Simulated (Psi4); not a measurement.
**F2Se (SeF2): MN12-L/aug-pcseg-0 (density fitting)**

Aim: the vertical ionisation energy of F2Se (SeF2) at MN12-L/aug-pcseg-0 (density fitting), from 2 runs. 

Program for the calculation: Psi4 1.11.

## Step 1: The molecule

F2Se: 3 atoms, total charge 0, spin state singlet. SMILES: `F[Se]F`. The shape comes from GFN2-xTB, which is rough for such elements, and wasn't checked as a minimum.

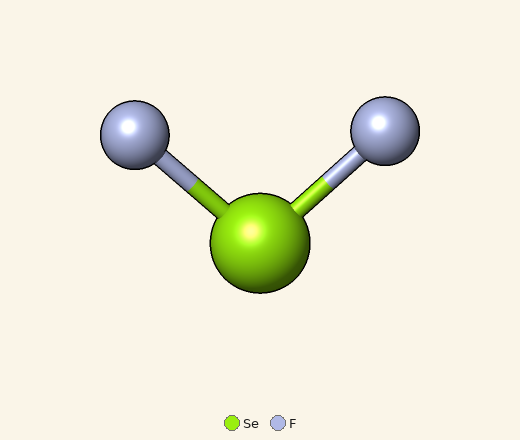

The structure, seen from a chosen angle (selenium green, fluorine light blue).

## Step 2: A single-point energy at MN12-L/aug-pcseg-0 (density fitting)

Input file input.in:

```
memory 1600 MB

molecule {
  0 1
  Se     0.004560    -0.007890    -0.809500
  F      1.316670    -0.018700     0.413670
  F     -1.321230     0.026590     0.395840
}

set {
  basis aug-pcseg-0
  scf_type disk_df
}

E = energy('mn12-l')
```

On the command line:

```console
$ psi4 -n 1 input.in input.out
```

input.out, shortened:

```text
[...]
  Running in cs symmetry.
[...]
  Nuclear repulsion =  196.869732129516535
[...]
  Multiplicity = 1
[...]
  Nalpha       = 26
  Nbeta        = 26
[...]
    Number of basis functions: 52
[...]
   @DF-RKS iter   1: -2596.42972380482524   -2.19827e+00   1.91763e-02 ADIIS/DIIS
[...]
   @DF-RKS iter   8: -2596.60469957794112   -9.93596e-08   2.02558e-07 DIIS
[...]
    Orbital Energies [Eh]
    ---------------------
    Doubly Occupied:
       1Ap  -456.374694     2Ap   -56.451521     3Ap   -51.062924
       4Ap   -51.060325     1App  -51.045114     5Ap   -25.267045
       6Ap   -25.266692     7Ap    -7.482477     8Ap    -5.612316
[... 5 lines of this table left out ...]
      19Ap    -0.405025     7App   -0.257536
[...]
  @DF-RKS Final Energy: -2596.60469957794112
   => Energetics <=
    Nuclear Repulsion Energy =            196.8697321295165352
    One-Electron Energy =               -4004.8009238464451300
    Two-Electron Energy =                1317.9020082115810055
    DFT Exchange-Correlation Energy =    -106.5755160725933592
    Empirical Dispersion Energy =           0.0000000000000000
    VV10 Nonlocal Energy =                  0.0000000000000000
    Total Energy =                      -2596.6046995779411191
[...]
 Multipole Moments:
 ------------------------------------------------------------------------------------
     Multipole            Electronic (a.u.)      Nuclear  (a.u.)        Total (a.u.)
 ------------------------------------------------------------------------------------
 L = 1.  Multiply by 2.5417464519 to convert [e a0] to [Debye]
 Dipole X            :         -0.0216218            0.0165478           -0.0050740
 Dipole Y            :         -3.9866251            2.8531050           -1.1335201
 Dipole Z            :          0.0000000            0.0000000            0.0000000
 Magnitude           :                                                    1.1335315
[...]
```

Run time: 3.3 s. Hardware: 1 thread of Intel Xeon Platinum 8375C at 2.90GHz (Ice Lake), shared host; peak memory 0.42 GiB.

## Step 3: The doublet cation, same level

Input file job.json:

```json
{
  "schema_name": "qcschema_input",
  "schema_version": 1,
  "molecule": {
    "schema_name": "qcschema_molecule",
    "schema_version": 2,
    "symbols": ["Se", "F", "F"],
    "geometry": [0.00861715, -0.01490994, -1.5297333, 2.4881457, -0.03533788, 0.78172301, -2.49676285, 0.05024782, 0.74802919],
    "molecular_charge": 1,
    "molecular_multiplicity": 2
  },
  "driver": "energy",
  "model": {
    "method": "mn12-l",
    "basis": "aug-pcseg-0"
  },
  "keywords": {
    "reference": "uks",
    "scf_type": "disk_df"
  }
}
```

On the command line:

```console
$ psi4 --qcschema job.json -n 1 --memory 1600MB
```

stdout, shortened:

```text
[...]
  Running in cs symmetry.
[...]
  Nuclear repulsion =  196.869731916517082
[...]
  Multiplicity = 2
[...]
  Nalpha       = 26
  Nbeta        = 25
[...]
    Number of basis functions: 52
[...]
   @DF-UKS iter   2: -2595.79432585500763    3.03491e-01   2.50393e-02 ADIIS/DIIS
[...]
   @DF-UKS iter  10: -2596.21321953995221   -4.96539e-09   9.35296e-08 DIIS
[...]
   @S^2 Observed:                7.551438782E-01
[...]
  @DF-UKS Final Energy: -2596.21321953995221
   => Energetics <=
    Nuclear Repulsion Energy =            196.8697319165170825
    One-Electron Energy =               -3987.3677684062040498
    Two-Electron Energy =                1300.4735846063699682
    DFT Exchange-Correlation Energy =    -106.1887676566350933
    Empirical Dispersion Energy =           0.0000000000000000
    VV10 Nonlocal Energy =                  0.0000000000000000
    Total Energy =                      -2596.2132195399522061
[...]
 Multipole Moments:
 ------------------------------------------------------------------------------------
     Multipole            Electronic (a.u.)      Nuclear  (a.u.)        Total (a.u.)
 ------------------------------------------------------------------------------------
 L = 1.  Multiply by 2.5417464519 to convert [e a0] to [Debye]
 Dipole X            :         -0.0233281            0.0165478           -0.0067803
 Dipole Y            :         -4.1611645            2.8531050           -1.3080595
 Dipole Z            :          0.0000000            0.0000000            0.0000000
 Magnitude           :                                                    1.3080771
[...]
```

The result, in JSON:

```text
{
 "driver": "energy",
 "model": {
  "method": "mn12-l",
  "basis": "aug-pcseg-0"
 },
 "success": true,
 "return_result": -2596.213219539952,
 "properties": {
  "calcinfo_nbasis": 52,
  "calcinfo_nmo": 52,
  "calcinfo_nalpha": 26,
  "calcinfo_nbeta": 25,
  "calcinfo_natom": 3,
  "nuclear_repulsion_energy": 196.86973191651708,
  "return_energy": -2596.213219539952,
  "scf_one_electron_energy": -3987.367768406204,
  "scf_two_electron_energy": 1300.47358460637,
  "scf_xc_energy": -106.1887676566351,
  "scf_dipole_moment": [-0.006780282788039375, -1.3080595088312146, 0.0],
  "scf_total_energy": -2596.213219539952,
  "scf_iterations": 10
 }
}
```

Wall time 4.8 s (1 thread of Intel Xeon Platinum 8375C at 2.90GHz (Ice Lake), shared host); peak memory 0.42 GiB.

## Step 4: Results

Level: MN12-L/aug-pcseg-0 (density fitting).

| quantity | value |
| --- | --- |
| singlet F2Se: total energy | -2596.60470 Eh |
| singlet F2Se: dipole moment | 2.88 D |
| singlet F2Se: HOMO energy | -7.01 eV |
| singlet F2Se: LUMO energy | -4.21 eV |
| singlet F2Se: HOMO–LUMO gap | 2.80 eV |
| doublet cation: total energy | -2596.21322 Eh |
| doublet cation: HOMO energy (highest over α and β) | -16.26 eV |
| doublet cation: LUMO energy (lowest over α and β) | -14.16 eV |
| doublet cation: ⟨S²⟩ | 0.755 |
| vertical ionisation energy (to the doublet cation) | 10.653 eV |

What this shows: Removing an electron at fixed nuclei costs 10.65 eV (246 kcal/mol). The negative HOMO energy of the first species, 7.01 eV, lies 3.64 eV below that difference.
